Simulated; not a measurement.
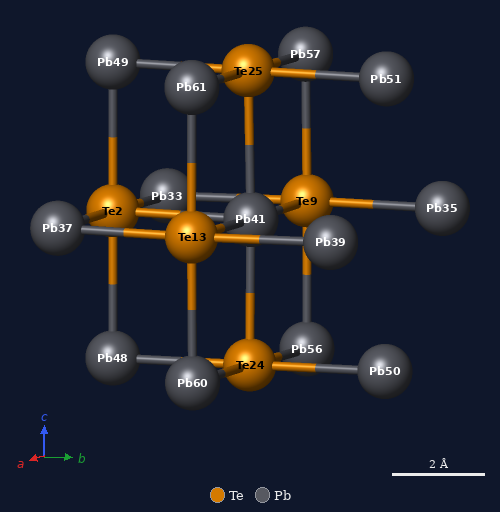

This is the input geometry for a relaxation of a defect cell of composition Te₃₁Pb₃₂. Style: ball-and-stick. Shown: the atoms within 5.0 Å of the atom that moves most (axes of the cell of the calculation (origin shifted)), slightly off an axis.

Computed with DFT, PBEsol, PAW, plane waves.

(plane-wave cutoff 420 eV; k-point mesh 1 × 1 × 1; mesh shifted by (0.25, 0.25, 0.25); collinear spin; atoms relaxed in a fixed cell; force threshold 0.03 eV/Å; at most 80 steps)

```
Te Pb
1.0
    12.88000    0.00000    0.00000
     0.00000   12.88000    0.00000
     0.00000    0.00000   12.88000
Te Pb
31 32
Direct
  0.25098 0.99922 0.00086
  0.24969 0.99982 0.50054
  0.24943 0.49867 0.00005
  0.74945 0.99932 0.00042
  0.75157 0.00074 0.50147
  0.75260 0.50095 0.99943
  0.74889 0.49947 0.49990
  0.00066 0.24659 0.00099
  0.99947 0.25096 0.50066
  0.99944 0.74824 0.99890
  0.00058 0.75006 0.50058
  0.50323 0.25004 0.99954
  0.50123 0.24833 0.49674
  0.49624 0.74950 0.99853
  0.50104 0.75113 0.50097
  0.00195 0.00072 0.24785
  0.99787 0.99820 0.75080
  0.00191 0.50114 0.25053
  0.99995 0.50170 0.74811
  0.50085 0.00111 0.24869
  0.49955 0.00051 0.75171
  0.50294 0.49925 0.24897
  0.50112 0.49687 0.74824
  0.24864 0.24965 0.25010
  0.25015 0.24742 0.75080
  0.25244 0.75319 0.25268
  0.25128 0.74893 0.75147
  0.74824 0.24728 0.25083
  0.75177 0.24955 0.74773
  0.74879 0.74906 0.25148
  0.75004 0.75026 0.74973
  0.99735 0.00006 0.99972
  0.00029 0.99562 0.49684
  0.00122 0.49637 0.99876
  0.00274 0.49961 0.49987
  0.49838 0.99851 0.99961
  0.50080 0.00354 0.49977
  0.49909 0.50216 0.00022
  0.49945 0.50190 0.49929
  0.25073 0.24871 0.00084
  0.24647 0.25082 0.49718
  0.24966 0.75286 0.99925
  0.24639 0.75242 0.49959
  0.74904 0.24831 0.99825
  0.75020 0.24980 0.49863
  0.74979 0.75046 0.99824
  0.75020 0.74787 0.50304
  0.25134 0.00045 0.25016
  0.24994 0.00006 0.75347
  0.25035 0.49751 0.25088
  0.25005 0.50023 0.74877
  0.74517 0.99846 0.24857
  0.74932 0.99968 0.74872
  0.75021 0.49813 0.25167
  0.74959 0.49921 0.75233
  0.99872 0.25016 0.24849
  0.00014 0.24838 0.74977
  0.00168 0.75196 0.25064
  0.00186 0.74883 0.74818
  0.49883 0.24916 0.24817
  0.50094 0.24873 0.75100
  0.50047 0.74854 0.25036
  0.49959 0.74901 0.74956
```

### Where does the relaxation end?

After 9 geometry steps the energy has fallen by 0.218 eV per cell of the calculation. The largest force component goes from 0.22 to 0.023 eV/Å. The largest move is that of Pb41, 0.40 Å along [−1 3 −1]. By element the largest moves are Pb 0.40 Å, Te 0.12 Å. The cell doesn't change. Near-neighbour distances that change, for instance: Te2–Pb41 3.233 → 3.596 Å, Te13–Pb37 3.153 → 3.235 Å, Te13–Pb61 3.275 → 3.197 Å, Te9–Pb35 3.203 → 3.134 Å. Among the angles between lasting bonds that change: Te9–Pb41–Te13 179.1° → 165.9°, Te24–Pb41–Te25 178.3° → 165.9°, Te13–Pb41–Te25 89.3° → 84.5°. The program noted that the starting moments weren't kept. Cost: 22 s on 1 × NVIDIA H100 80GB HBM3 with 10 threads of AMD EPYC 7R13 Processor, peak memory 1.9 GiB.

The end point in the same view:

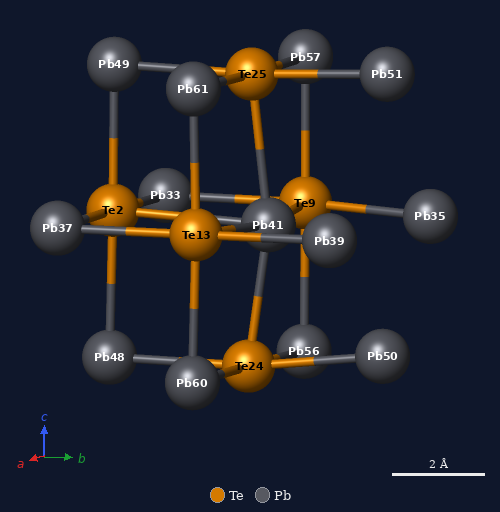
